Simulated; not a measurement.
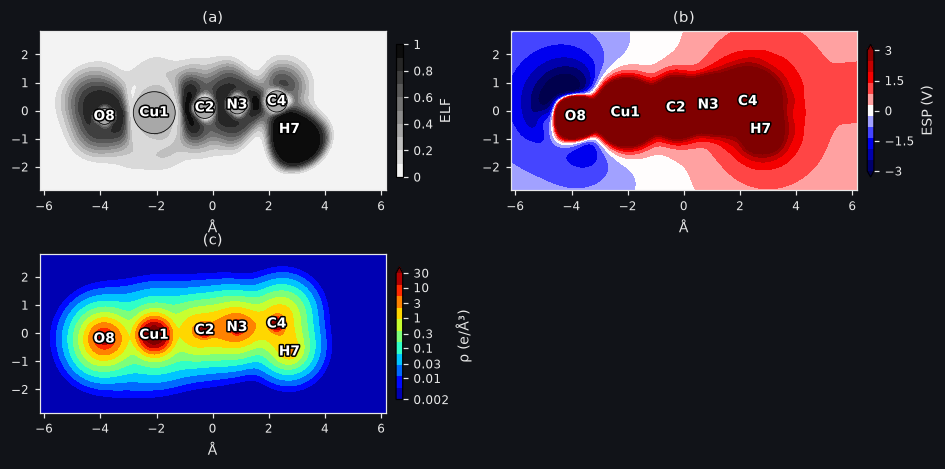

C2H4CuNO. (a) ELF; (b) electrostatic potential; (c) total electron density on the plane of atoms N3, C4 and H7. Grey discs cover the atomic cores in the ELF map.

Geometry: PBE0-D4/def2-SVP; not at a stationary point (largest force 1.1 eV/Å).

The calculation used RKS PBE0-D4/def2-TZVP.

The calculation's input:

```
crystal:
  periodic: [false, false, false]
  atoms:
    - {symbol: Cu, position_ang: [-0.018458, 0.068563, -2.162762]}
    - {symbol: C, position_ang: [-0.038748, 0.087289, -0.358568]}
    - {symbol: N, position_ang: [-0.044857, 0.084444, 0.809600]}
    - {symbol: C, position_ang: [-0.053475, 0.084448, 2.214175]}
    - {symbol: H, position_ang: [-0.568885, 0.981905, 2.586617]}
    - {symbol: H, position_ang: [0.977284, 0.080427, 2.598162]}
    - {symbol: H, position_ang: [-0.576785, -0.807771, 2.588289]}
    - {symbol: O, position_ang: [-0.024829, 0.106408, -3.939206]}
    - {symbol: H, position_ang: [0.348754, -0.685712, -4.336307]}
basis:
  gaussian: {orbitals: def2-TZVP, initial_orbitals: start.molden}
hamiltonian: {xc: pbe0, dispersion: d4}
scf: {omitted_lower_state_checks: [starts]}
output: {forces: true, orbitals: {seedname: orbitals}}
```

Command:

```sh
dft run in.yaml --threads 4 --pin off --events-out ev --progress --plain --max-ram 3916MiB
```

### Interpret the plot.

- Atoms in the plane: Cu, C, N, H and O.
- C–N (1.17 Å): ρ at the midpoint is about 3.5 e/Å³; the ELF peaks at about 0.85 between the atoms; a multiple bond.
- Cu–O (1.78 Å): ρ is about 0.89 e/Å³ halfway; the ELF peaks at about 0.85 in the valence shell of O, 0.6 Å from its nucleus, and is about 0.20 at the midpoint.
- C–Cu (1.80 Å): the density is about 0.94 e/Å³ at the midpoint; the ELF peaks at about 0.95 in the valence shell of C, 0.6 Å from its nucleus, and is about 0.25 at the midpoint.
- C–H (1.10 Å): ρ is about 2 e/Å³ halfway; the ELF climbs to about 1 towards the hydrogen, as it does in any bond to H; a covalent bond by its length.
- Outside the dense part of the molecule the potential is most negative (−3.7 V) near O8.

Timing: the PBE0-D4/def2-TZVP single point behind this (9 atoms in its input) needed 3.7 s of wall time on 4 threads of Arm Neoverse V1. The host was shared, and the program was a development build.
